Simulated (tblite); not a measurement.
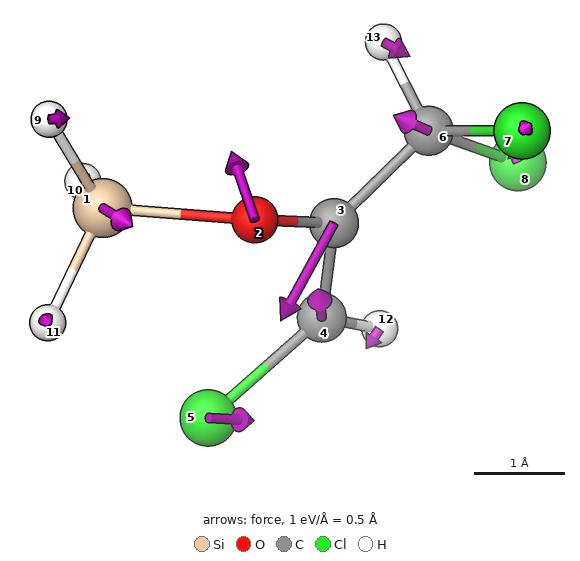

Starting geometry of C3H5Cl3OSi with the computed forces as purple arrows. A ball-and-stick model, seen at a tilt.

Level of theory: tblite, GFN2-xTB geometry optimisation, gas phase. 

> What follows when this structure is relaxed?

It isn't relaxed: the largest force vector, on C3, is 2.58 eV/Å. The final displacements have little in common with the starting forces (cosine between the two patterns 0.28). The largest move after the best rigid fit is that of O2, 1.02 Å. Largest moves by element: O 1.02 Å, H 0.91 Å, Cl 0.63 Å, C 0.30 Å, Si 0.14 Å. Among the contacts that change: Si1–Cl5 2.858 → 3.152 Å, Si1–O2 1.745 → 1.647 Å, O2–C3 1.369 → 1.330 Å, C4–Cl5 1.742 → 1.709 Å. Among the angles between lasting bonds that change: Si1–O2–C3 118.4° → 135.9°, O2–Si1–H9 108.7° → 96.4°, O2–C3–C4 115.5° → 127.5°. Among other motions, groups turn about O2–C3 by about 70°, Si1–O2 by about 55°, C3–C6 by about 45°. After 88 geometry steps the energy has fallen by 0.794 eV. Cost: 1.5 s on 1 thread of Arm Neoverse N1 (shared host).
